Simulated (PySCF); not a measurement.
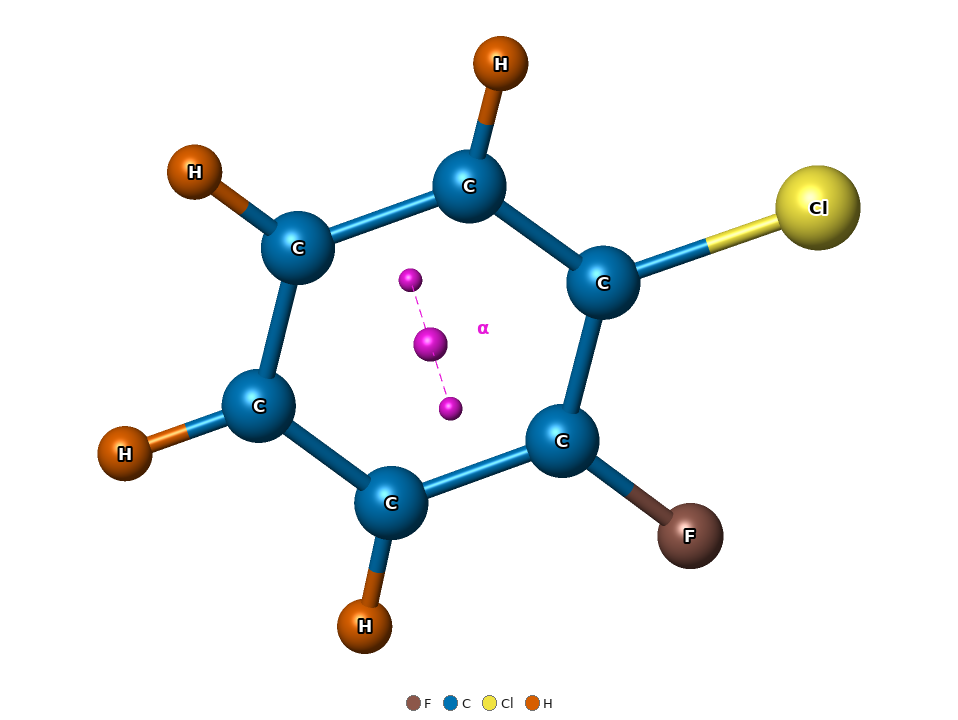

The small points mark where nucleus-independent chemical shifts (NICS) were computed: at the centre of each lettered ring and 1 Å above and below it. The computed structure is the end point of a GFN2-xTB optimisation. No frequency run is at hand to confirm it as a minimum. Level of theory: GIAO PBE0/pcSseg-1 NMR shielding, non-relativistic, gas phase (PySCF 2.14.0).

Give NICS(0), NICS(1) and the out-of-plane component NICS(1)zz for each ring (means of the two sides).

| ring | members | NICS(0) | NICS(1) | NICS(1)zz |
| --- | --- | --- | --- | --- |
| α | C6 | −10.5 | −11.2 | −27.1 |

Values in ppm.

> What do the values say about the ring currents?

Ring α: diatropic, as in an aromatic ring. NICS is one index among several.

Run time: the PBE0/pcSseg-1 NMR shielding run behind this (12 atoms in its input) needed 21 s on one thread of Intel Xeon at 2.3 GHz, with a peak memory of 0.98 GiB. The host was shared with other jobs, which can slow a run.
